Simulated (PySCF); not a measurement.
# PBE/6-311G(d,p) run of CH5BClP (SMILES CB(P)Cl)

What is the vertical ionisation energy of CH5BClP at PBE/6-311G**? The job is set up through a Python script.

Program for the calculation: PySCF 2.14.0.

## (1) The system as given

CH5BClP: 9 atoms, total charge 0, spin state singlet. As SMILES, `CB(P)Cl`. The shape is that of a GFN2-xTB optimisation. This is one conformer, not always the lowest.

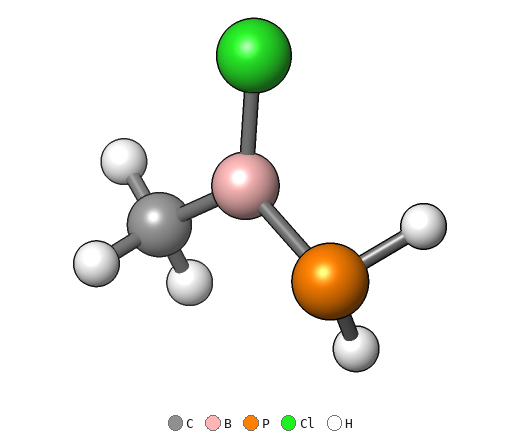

Viewed from a chosen angle; carbon grey, boron pink, phosphorus orange, chlorine green, hydrogen white.

## (2) The energy at PBE/6-311G(d,p)

input.py

```python
from pyscf import gto, dft

system = gto.M(
    atom=[
    ('C', (-0.104010, 1.173610, -0.518770)),
    ('B', (-0.220220, -0.393650, -0.369930)),
    ('P', (0.906160, -1.373220, 0.810870)),
    ('Cl', (-1.229290, -1.287310, -1.425480)),
    ('H', (0.849320, 1.422560, -0.988050)),
    ('H', (-0.103370, 1.684690, 0.442660)),
    ('H', (-0.887940, 1.609040, -1.133070)),
    ('H', (-0.025350, -2.287020, 1.266340)),
    ('H', (0.814710, -0.548720, 1.915420)),
],
    basis='6-311g**',
    max_memory=1860,
    verbose=3,
    charge=0,
)

ks = dft.RKS(system, xc='pbe')
ks.grids.level = 4
ks.conv_tol = 1e-10
ks.kernel()
if not ks.converged:
    ks = ks.newton().run(ks.mo_coeff, ks.mo_occ)

e_tot = ks.e_tot
print(f'total energy: {e_tot:.8f} hartree')
```

Command:

```console
$ OMP_NUM_THREADS=1 python input.py
```

What it wrote:

```text
converged SCF energy = -867.142653161353
total energy: -867.14265316 hartree
```

Wall time 21 s (1 thread of Arm Neoverse V1, shared host); peak memory 0.64 GiB.

## (3) The doublet cation at the same level

calc.py

```python
from pyscf import gto, dft

system = gto.M(
    atom='''
C     -0.196550     2.217801    -0.980333
B     -0.416155    -0.743891    -0.699066
P      1.712394    -2.595010     1.532322
Cl    -2.323021    -2.432663    -2.693767
H      1.604982     2.688249    -1.867144
H     -0.195341     3.183603     0.836506
H     -1.677963     3.040645    -2.141192
H     -0.047905    -4.321841     2.393036
H      1.539579    -1.036931     3.619619
''',
    basis='6-311g**',
    max_memory=1860,
    verbose=3,
    spin=1,
    charge=1,
    unit='bohr',
)

ks = dft.UKS(system, xc='pbe')
ks.grids.level = 4
ks.conv_tol = 1e-10
ks.kernel()
if not ks.converged:
    ks = ks.newton().run(ks.mo_coeff, ks.mo_occ)

e_final = ks.e_tot
print('E(%s) = %.9f' % ('PBE', e_final))
```

Command:

```console
$ OMP_NUM_THREADS=1 python calc.py
```

What it wrote:

```text
WARN: HOMO -0.280590064706239 >= LUMO -0.280590064706243

converged SCF energy = -866.801219519709  <S^2> = 0.75347272  2S+1 = 2.0034697
E(PBE) = -866.801219520
```

It took 42 s on 1 thread of Arm Neoverse V1, shared host; peak memory 0.67 GiB.

## (4) What came out

At PBE/6-311G**:

| quantity | value |
| --- | --- |
| singlet CH5BClP: total energy | -867.14265 Eh |
| singlet CH5BClP: dipole moment | 1.35 D |
| singlet CH5BClP: HOMO energy | -6.32 eV |
| singlet CH5BClP: LUMO energy | -2.22 eV |
| singlet CH5BClP: HOMO–LUMO gap | 4.11 eV |
| doublet cation: total energy | -866.80122 Eh |
| doublet cation: HOMO energy (highest over α and β) | -13.03 eV |
| doublet cation: LUMO energy (lowest over α and β) | -12.22 eV |
| doublet cation: ⟨S²⟩ | 0.753 |
| vertical ionisation energy (to the doublet cation) | 9.291 eV |

Removing an electron at fixed nuclei costs 9.29 eV (214 kcal/mol). The negative HOMO energy of the first species, 6.32 eV, lies 2.97 eV below that difference.
